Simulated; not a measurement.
C2H5Br4NW

```xyz
13

W     0.5006    0.0198   -1.8838
N     0.5001    0.0147   -0.1718
C     0.4050    0.0122    1.2453
C    -1.0476   -0.0397    1.7093
H     0.9783   -0.8568    1.6192
H     0.9132    0.9217    1.6170
H    -1.0812   -0.0324    2.8086
H    -1.6074    0.8289    1.3337
H    -1.5400   -0.9537    1.3473
Br    2.9217   -0.0103   -2.4416
Br    0.5254    2.4578   -2.3791
Br   -1.9297    0.0528   -2.4078
Br    0.4617   -2.4149   -2.3963
```

Geometry: r2SCAN-D4/def2-SVP; core potentials replace the inner electrons of W.

Level of theory: RKS PBE0-D4/def2-TZVP.

What can the converged electron density and electron localisation function tell about the bonding?

C–N (1.42 Å): the density is about 2 e/Å³ at the midpoint; the ELF peaks at about 0.95 between the atoms; a covalent bond.
C–C (1.53 Å): ρ is about 1.7 e/Å³ halfway; the ELF peaks at about 0.95 between the atoms, as expected for a shared electron pair.
W–N (1.71 Å): ρ at the midpoint is about 1.7 e/Å³; the ELF peaks at about 0.70 in the valence shell of N, 0.6 Å from its nucleus, and drops to about 0.30 between the two atoms.
W–Br (2.48 Å): ρ is about 0.61 e/Å³ halfway; the ELF peaks at about 0.80 in the valence shell of Br, 1.0 Å from its nucleus, and is about 0.55 at the midpoint.

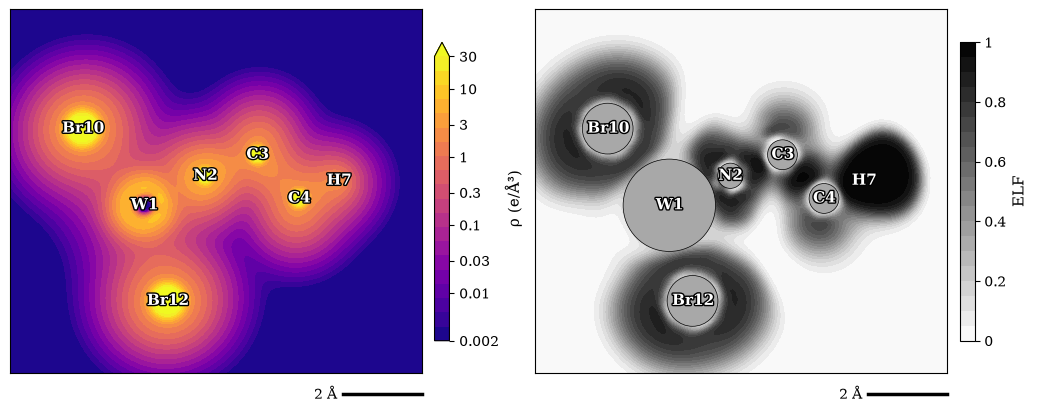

Computed electron density and electron localisation function on the plane of atoms N2, W1 and Br10, in this order. Grey discs cover the atomic cores in the ELF map. 

Run time: the PBE0-D4/def2-TZVP single point behind this (13 atoms in its input) took 16 s (wall time) on one NVIDIA H100 GPU, with 2 threads of AMD EPYC 7R13. Launch command: `dft run in.yaml --threads 2 --pin off --events-out ev --progress --plain --max-ram 32768MiB --backend cuda --devices 0, --max-vram 18GiB`. The host and GPU were shared with other jobs. The program was a development build.
